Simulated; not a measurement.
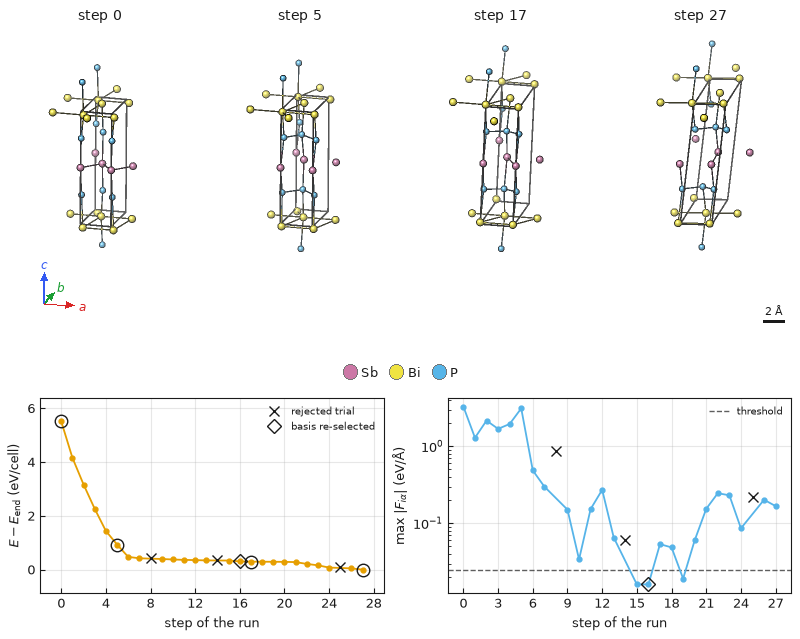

Frames of a relaxation of a crystal of BiSbP₂ (a generated structure, set up in P1) (coarse preliminary run), marked on the history of the run. A ball-and-stick model of the cell of the calculation, seen slightly off an axis.

Level of theory: DFT PBE, scalar-relativistic, plane waves, PAW. (plane-wave cutoff 420 eV; k-point mesh 6 × 4 × 2; occupations gaussian; smearing width 0.2 eV; no spin polarisation; cell and atoms relaxed; force threshold 0.025 eV/Å; at most 60 steps)

Q: Describe the path.

A: The run was cut off at its time limit before the relaxation converged, so the last structure is only a point on the way. The atom that moves furthest relative to the cell is a P atom (1.00 Å along [3 −3 −1]). By element the largest moves are P 1.00 Å, Sb 0.87 Å, Bi 0.62 Å. The drawn cell changes as follows: a 3.103 → 3.214 Å (+3.6 %), b 5.579 → 6.444 Å (+15.5 %), c 11.276 → 11.832 Å (+4.9 %), α 88.5° → 72.9°, β 90.6° → 82.7°, γ 90.7° → 92.6°; the volume changes by +18.6 %. Near-neighbour distances that change, for instance: Sb–Sb 2.891 → 4.347 Å, P–P 3.189 → 2.211 Å, P–Sb 2.729 → 3.674 Å, Bi–Bi 3.042 → 3.911 Å. New bonds form: P–P (2.81 → 2.22 Å), P–P (2.90 → 2.21 Å), P–P (3.08 → 2.22 Å), P–P (3.19 → 2.21 Å). Bonds break: P–Sb (2.73 → 3.67 Å), Sb–Sb (2.89 → 4.35 Å). Among the angles between lasting bonds that change: Bi–Bi–P 85.5° → 91.2°, Bi–Bi–P 94.5° → 88.8°, Bi–Bi–P 93.0° → 88.8°. The space group stays P1 (No. 1). The energy falls by 5.510 eV per cell of the calculation in 23 accepted moves (27 points after the start). Largest force component: 3.3 eV/Å at the start, 0.17 eV/Å at the end. Pressure: 3.96 GPa at the start and −0.03 GPa at the end. The line search rejected the trial steps at points 8, 14, 25 of the run. At 1 point the geometry stayed and the basis and grid were re-selected for the new cell (energy shift of 31.6 meV per cell of the calculation at most each time). From step 0 to 5: P atoms move most (0.73 Å), volume +10.1 %, energy −4.578 eV per cell of the calculation. From step 5 to 17: a Bi atom moves most (0.42 Å), volume +2.3 %, energy −0.636 eV per cell of the calculation. From step 17 to 27: Sb atoms move most (0.79 Å), volume +5.3 %, energy −0.296 eV per cell of the calculation.

```csv
step,"E − E(0), meV/atom","largest force component, eV/Å","pressure, GPa","volume, Å³/atom",note
0,0.00,3.2714,3.96,24.393,
1,-168.75,1.2913,-0.27,25.246,
2,-293.22,2.1549,1.21,25.188,
3,-406.23,1.6830,2.99,25.581,
4,-508.88,1.9481,2.54,26.194,
5,-572.23,3.1042,2.80,26.855,
6,-629.47,0.4856,-0.76,28.541,
7,-635.99,0.2996,0.22,28.494,
8,-635.98,0.8560,0.17,28.515,rejected
9,-639.31,0.1503,-0.02,28.539,
10,-641.52,0.0340,0.00,28.312,
11,-643.42,0.1529,-0.04,27.976,
12,-644.42,0.2720,0.03,27.300,
13,-645.93,0.0653,0.10,27.286,
14,-645.86,0.0607,-0.26,27.609,rejected
15,-646.48,0.0161,0.04,27.424,
16,-650.43,0.0161,0.28,27.424,"same geometry, new basis"
17,-651.73,0.0536,0.16,27.478,
18,-651.97,0.0486,-0.01,27.614,
19,-652.30,0.0191,-0.05,27.597,
20,-652.54,0.0601,-0.02,27.594,
21,-653.79,0.1543,-0.07,27.593,
22,-662.14,0.2458,0.05,27.581,
23,-668.69,0.2309,0.06,27.887,
24,-679.12,0.0861,-0.23,28.670,
25,-677.08,0.2165,0.77,28.563,rejected
26,-682.89,0.2021,-0.01,28.806,
27,-688.69,0.1671,-0.03,28.924,
```

Run time: the PBE cell relaxation behind this (8 atoms in its input) was stopped at its time limit after 5.3 min of wall time on one thread of Intel Xeon 6975P-C (Granite Rapids), with a peak memory of 0.64 GiB. The command was `dft run input.yaml --threads 1 --pin off --max-ram 2048MiB --backend cpu --events-out ev --progress --plain --runs-dir out`. The host was shared, so the time is rough. The program was a development build.
